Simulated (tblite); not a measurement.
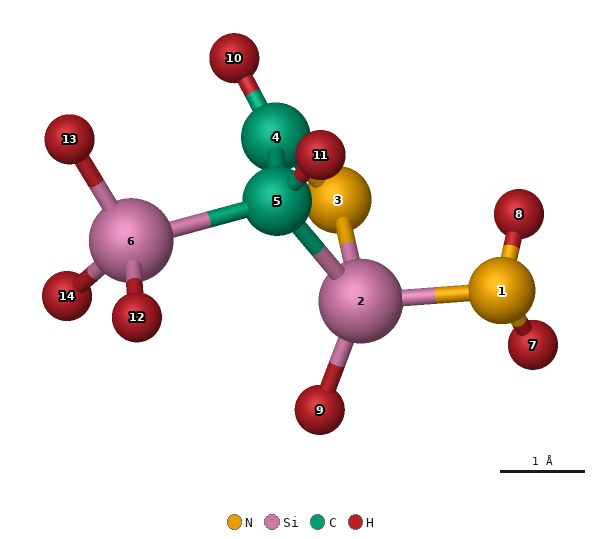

The starting structure (ball-and-stick view, seen at a tilt; atoms are numbered from 1 in the order of the input).

**C2H8N2Si2: geometry relaxation**

C2H8N2Si2, computed with GFN2-xTB geometry optimisation, gas phase (tblite 0.8.0).

It belongs to a series of runs on one base structure; here: constitutional isomer.

Output
```
step      E/eV     max force
  0    -478.84453    3.819
  1    -479.17092    1.726
  2    -479.25883    1.272
  3    -479.32618    0.826
  4    -479.38059    0.711
  5    -479.44462    0.786
  6    -479.50453    0.801
  7    -479.55049    0.578
  8    -479.57491    0.420
  9    -479.58751    0.303
 10    -479.59972    0.356
 11    -479.60703    0.232
 12    -479.61092    0.152
 13    -479.61459    0.156
 14    -479.61917    0.210
 15    -479.62413    0.210
 16    -479.62792    0.181
 17    -479.62998    0.118
 18    -479.63121    0.092
 19    -479.63224    0.094
 20    -479.63321    0.090
 21    -479.63422    0.097
 22    -479.63530    0.101
 23    -479.63642    0.092
 24    -479.63742    0.076
 25    -479.63821    0.071
 26    -479.63899    0.074
 27    -479.64007    0.096
 28    -479.64168    0.109
 29    -479.64377    0.109
 30    -479.64569    0.095
 31    -479.64704    0.090
 32    -479.64809    0.074
 33    -479.64918    0.094
 34    -479.65035    0.082
 35    -479.65132    0.076
 36    -479.65197    0.064
 37    -479.65254    0.058
 38    -479.65316    0.074
 39    -479.65374    0.079
 40    -479.65418    0.057
 41    -479.65455    0.056
 42    -479.65496    0.053
 43    -479.65544    0.074
 44    -479.65586    0.081
 45    -479.65613    0.060
 46    -479.65632    0.045
 47    -479.65654    0.044
 48    -479.65673    0.035
 49    -479.65685    0.030
 50    -479.65690    0.020
 51    -479.65695    0.021
 52    -479.65701    0.032
 53    -479.65711    0.037
 54    -479.65720    0.026
 55    -479.65725    0.014
 56    -479.65728    0.009
```

Trajectory as extended XYZ (Å, eV, eV/Å), 8 of the 57 frames kept, from step=0 to step=56
```
14
Properties=species:S:1:pos:R:3:forces:R:3 step=0 energy=-478.84453
N     2.1796   -0.6256    1.1756    1.3170   0.1670   0.9040
Si    0.8896   -0.7775    0.0864    0.6860  -2.8100  -0.4810
N     1.4141    0.4078   -1.0442   -0.9700   2.6650  -2.5570
C     0.3592    1.1641   -0.9286    0.4260  -1.7870   1.4420
C    -0.4690    0.4293    0.1533   -1.9710   2.0300  -0.8620
Si   -2.1890   -0.0562   -0.4873   -0.4040  -0.0900   0.0860
H     2.8897   -1.2870    0.8998    0.1940  -0.1730   0.4430
H     2.5979    0.2849    0.9628    0.0540  -0.2350   0.5240
H     0.7951   -2.0993   -0.5582   -0.1980   0.2730   0.3050
H     0.0904    2.1014   -1.4125    0.4370  -0.3560   0.0920
H    -0.5434    1.0061    1.0714   -0.1180   0.1390   0.0140
H    -2.8646   -0.9499    0.4921    0.2290   0.2130  -0.2400
H    -3.0305    1.1574   -0.6436    0.2380  -0.2230   0.0080
H    -2.1199   -0.7561   -1.7940    0.0800   0.1890   0.3200
14
Properties=species:S:1:pos:R:3:forces:R:3 step=8 energy=-479.57491
N     2.2437   -0.6616    1.1397    0.0510   0.0350  -0.1440
Si    1.0149   -0.7912   -0.0770   -0.1800   0.0150   0.1150
N     1.2572    0.4531   -1.3187    0.1030   0.0100  -0.1440
C     0.2731    1.1610   -0.9140    0.0290   0.0280  -0.1660
C    -0.4896    0.4373    0.1440    0.0340   0.3260  -0.2630
Si   -2.2228   -0.0404   -0.4797    0.1180  -0.0320   0.0290
H     2.9972   -1.3292    1.0809   -0.1190  -0.1230   0.0550
H     2.6732    0.2546    1.1525   -0.0480   0.0190   0.1370
H     0.7409   -2.1469   -0.5132    0.0440  -0.0210   0.0830
H     0.1102    2.1393   -1.3608   -0.2690  -0.0670   0.2140
H    -0.6078    1.0370    1.0498    0.1300  -0.1510   0.0430
H    -2.8422   -0.9466    0.4941    0.0080   0.0770  -0.0170
H    -3.0497    1.1696   -0.6604    0.1130  -0.1520   0.0400
H    -2.0991   -0.7363   -1.7644   -0.0150   0.0370   0.0170
14
Properties=species:S:1:pos:R:3:forces:R:3 step=16 energy=-479.62792
N     2.2367   -0.6605    1.0986   -0.0560  -0.0130   0.0360
Si    1.0201   -0.7654   -0.1204   -0.0090  -0.0530  -0.0220
N     1.2324    0.4729   -1.3908    0.0740   0.0770  -0.0060
C     0.2650    1.1819   -0.9455   -0.1380  -0.0300  -0.1130
C    -0.4676    0.4525    0.1197    0.0600   0.0890  -0.0190
Si   -2.1915   -0.0546   -0.4815    0.0630   0.0280   0.0640
H     2.9399   -1.3805    1.1199   -0.0360   0.0460   0.0040
H     2.6652    0.2434    1.2352    0.0080  -0.0830   0.0080
H     0.7541   -2.1519   -0.4557    0.0350   0.0160  -0.0160
H     0.0264    2.1629   -1.3427    0.0180  -0.0340  -0.0080
H    -0.5431    1.0181    1.0473   -0.0280  -0.0180   0.0590
H    -2.8232   -0.9238    0.5071    0.0120  -0.0660   0.0530
H    -3.0214    1.1396   -0.6471   -0.0250   0.0780  -0.0180
H    -2.0938   -0.7352   -1.7713    0.0230  -0.0390  -0.0200
14
Properties=species:S:1:pos:R:3:forces:R:3 step=24 energy=-479.63742
N     2.2010   -0.6729    1.1195    0.0570   0.0090  -0.0260
Si    1.0232   -0.7519   -0.1406    0.0080  -0.0160   0.0310
N     1.2394    0.5000   -1.4021   -0.0180   0.0160   0.0190
C     0.2541    1.1932   -0.9686   -0.0390  -0.0090  -0.0040
C    -0.4606    0.4639    0.1101    0.0410   0.0300  -0.0110
Si   -2.1871   -0.0527   -0.4647    0.0490   0.0080   0.0160
H     2.9020   -1.3952    1.1253   -0.0240  -0.0250   0.0250
H     2.6556    0.2178    1.2571   -0.0400  -0.0100   0.0330
H     0.7793   -2.1448   -0.4666    0.0010   0.0370  -0.0660
H    -0.0023    2.1647   -1.3782    0.0220  -0.0440   0.0020
H    -0.5247    1.0119    1.0503   -0.0040   0.0300  -0.0330
H    -2.7936   -0.9390    0.5264   -0.0070  -0.0030   0.0360
H    -3.0075    1.1480   -0.6463   -0.0400   0.0140   0.0140
H    -2.0796   -0.7433   -1.7489   -0.0070  -0.0370  -0.0370
14
Properties=species:S:1:pos:R:3:forces:R:3 step=32 energy=-479.64809
N     2.1795   -0.7020    1.1275   -0.0380  -0.0080   0.0480
Si    1.0381   -0.7227   -0.1601   -0.0030  -0.0240   0.0060
N     1.2500    0.5312   -1.4168   -0.0080   0.0260  -0.0010
C     0.2415    1.2035   -1.0071    0.0170   0.0380   0.0210
C    -0.4503    0.4897    0.0972    0.0520   0.0140  -0.0510
Si   -2.1775   -0.0572   -0.4398    0.0530  -0.0010   0.0260
H     2.8444   -1.4546    1.1793    0.0250   0.0590   0.0020
H     2.6186    0.1775    1.3498    0.0420  -0.0580   0.0120
H     0.8169   -2.0924   -0.5833   -0.0240   0.0110  -0.0100
H    -0.0431    2.1505   -1.4518   -0.0020  -0.0070   0.0100
H    -0.5020    1.0603    1.0263    0.0120  -0.0220  -0.0680
H    -2.7357   -0.9423    0.5809   -0.0420   0.0100   0.0260
H    -3.0112    1.1361   -0.6205   -0.0450  -0.0360   0.0020
H    -2.0699   -0.7781   -1.7090   -0.0380  -0.0020  -0.0230
14
Properties=species:S:1:pos:R:3:forces:R:3 step=40 energy=-479.65418
N     2.1559   -0.7235    1.1620    0.0020   0.0080  -0.0540
Si    1.0576   -0.7052   -0.1674   -0.0240  -0.0080  -0.0230
N     1.2781    0.5598   -1.4173    0.0260   0.0110   0.0190
C     0.2492    1.2145   -1.0312    0.0070   0.0040   0.0240
C    -0.4377    0.4996    0.0738   -0.0190  -0.0100  -0.0170
Si   -2.1703   -0.0674   -0.4242   -0.0210   0.0040   0.0030
H     2.8254   -1.4739    1.1952    0.0040   0.0230   0.0050
H     2.6089    0.1467    1.3976   -0.0030  -0.0400   0.0170
H     0.8216   -2.0566   -0.6470    0.0150   0.0420   0.0360
H    -0.0564    2.1496   -1.4868    0.0270  -0.0130  -0.0120
H    -0.4810    1.0800    0.9957   -0.0040  -0.0130  -0.0140
H    -2.7237   -0.9310    0.6196    0.0140  -0.0020   0.0020
H    -3.0373    1.1023   -0.6038   -0.0090   0.0030  -0.0010
H    -2.0910   -0.7952   -1.6933   -0.0140  -0.0090   0.0150
14
Properties=species:S:1:pos:R:3:forces:R:3 step=48 energy=-479.65673
N     2.1504   -0.7365    1.1605   -0.0070  -0.0060   0.0070
Si    1.0686   -0.6887   -0.1782   -0.0090  -0.0320  -0.0110
N     1.3071    0.5913   -1.4072    0.0150  -0.0210  -0.0020
C     0.2569    1.2258   -1.0467   -0.0050   0.0060   0.0060
C    -0.4392    0.5036    0.0486    0.0000  -0.0070   0.0010
Si   -2.1788   -0.0705   -0.4153   -0.0050   0.0010  -0.0070
H     2.8123   -1.4920    1.2022    0.0100  -0.0020  -0.0090
H     2.5953    0.1226    1.4421    0.0020   0.0030   0.0040
H     0.8317   -2.0351   -0.6678    0.0170   0.0240   0.0100
H    -0.0509    2.1520   -1.5162   -0.0070   0.0230  -0.0030
H    -0.4723    1.0815    0.9721   -0.0160   0.0130   0.0040
H    -2.7052   -0.9277    0.6487    0.0120   0.0110  -0.0060
H    -3.0611    1.0886   -0.5947    0.0080  -0.0040   0.0040
H    -2.1155   -0.8153   -1.6751   -0.0160  -0.0080   0.0030
14
Properties=species:S:1:pos:R:3:forces:R:3 step=56 energy=-479.65728
N     2.1490   -0.7416    1.1640    0.0030   0.0050  -0.0020
Si    1.0684   -0.6878   -0.1763    0.0020  -0.0070  -0.0020
N     1.3110    0.5924   -1.4047    0.0030  -0.0050  -0.0010
C     0.2601    1.2283   -1.0476   -0.0010  -0.0010   0.0000
C    -0.4407    0.5053    0.0442    0.0000  -0.0030   0.0000
Si   -2.1802   -0.0706   -0.4194   -0.0030  -0.0040   0.0040
H     2.8176   -1.4924    1.1940   -0.0020   0.0060  -0.0060
H     2.5916    0.1179    1.4491   -0.0050  -0.0030   0.0070
H     0.8414   -2.0341   -0.6672   -0.0010   0.0020  -0.0020
H    -0.0449    2.1566   -1.5160    0.0000   0.0040   0.0010
H    -0.4818    1.0848    0.9668   -0.0010   0.0020   0.0000
H    -2.6965   -0.9228    0.6526   -0.0020   0.0000   0.0050
H    -3.0629    1.0887   -0.5928    0.0060  -0.0020  -0.0060
H    -2.1327   -0.8254   -1.6738    0.0000   0.0060   0.0010
```

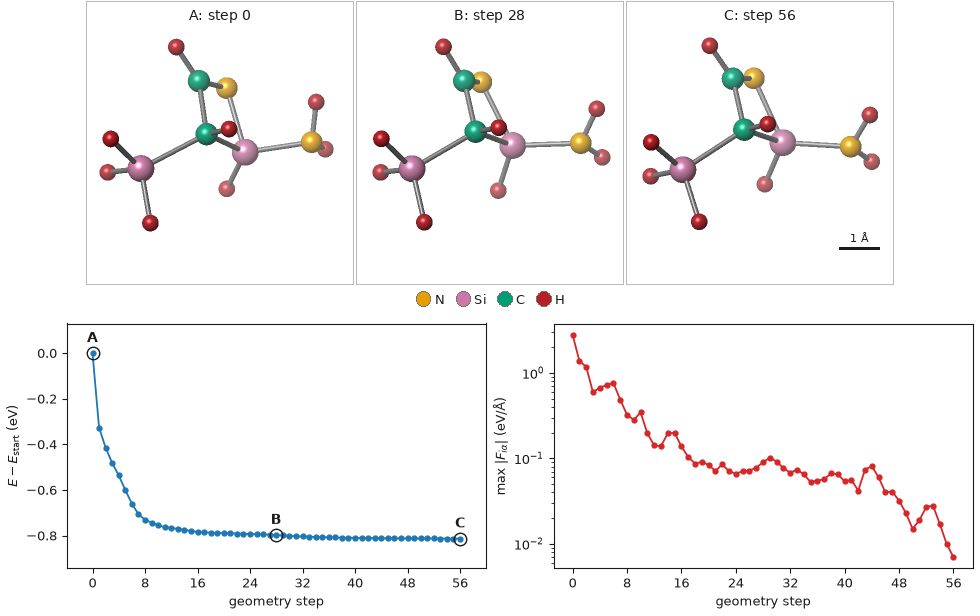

Frames of the relaxation (ball-and-stick view, seen at a tilt) above the curves, on which the letters mark them (steps are counted from 0).

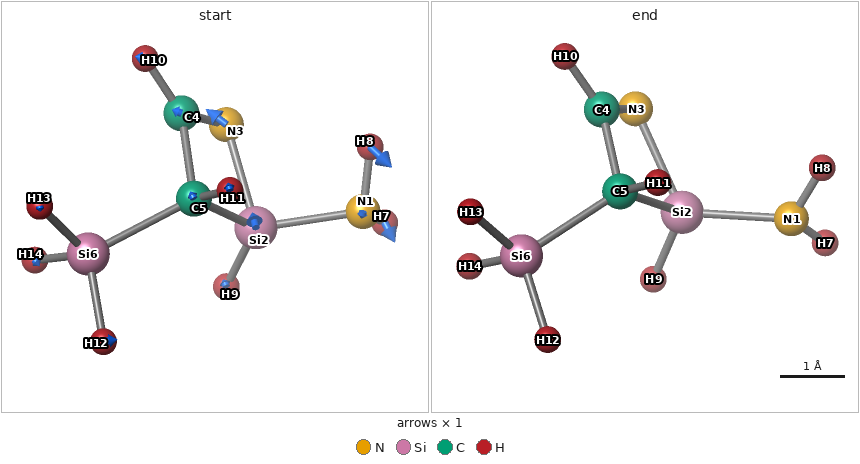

Before (left) and after (right) the relaxation, at one scale (ball-and-stick view, seen at a tilt). The blue arrows give the displacements, at true length. Over 56 geometry steps the energy falls by 0.813 eV. The largest force component goes from 2.8 to 0.007 eV/Å. The largest move after the best rigid fit is that of H8, 0.52 Å. By element the largest moves are H 0.52 Å, N 0.41 Å, Si 0.33 Å, C 0.16 Å. Distances before and after: Si2–C5 1.818 → 1.936 Å, Si2–N3 1.720 → 1.791 Å, C4–C5 1.548 → 1.485 Å, N1–Si2 1.695 → 1.722 Å. Among the angles that change: N1–Si2–N3 97.4° → 118.1°, Si2–N1–H8 104.9° → 118.0°, Si2–N1–H7 107.5° → 117.6°. (Atoms are counted from 1 in the order of the input.)

This output came from the following input.

The input
```
{"job": {"kind": "relax", "xc": "GFN2-xTB", "basis": "xTB"}, "charge": 0, "multiplicity": 1}
N      2.179600    -0.625600     1.175600
Si     0.889600    -0.777500     0.086400
N      1.414100     0.407800    -1.044200
C      0.359200     1.164100    -0.928600
C     -0.469000     0.429300     0.153300
Si    -2.189000    -0.056200    -0.487300
H      2.889700    -1.287000     0.899800
H      2.597900     0.284900     0.962800
H      0.795100    -2.099300    -0.558200
H      0.090400     2.101400    -1.412500
H     -0.543400     1.006100     1.071400
H     -2.864600    -0.949900     0.492100
H     -3.030500     1.157400    -0.643600
H     -2.119900    -0.756100    -1.794000
```

The first line tells a small driver script what to run in tblite; the rest is the geometry in Å.

Launch command:
```bash
OMP_NUM_THREADS=1 python <driver script> task.json out
```

Summary

| quantity | value |
| --- | --- |
| outcome | converged |
| total energy | −479.6573 eV |
| hardware | 1 CPU thread, shared host |
| wall time | 0.61 s |
| peak memory | 0.18 GiB |

Hardware used: one thread of Arm Neoverse N1. The machine was shared with other jobs.
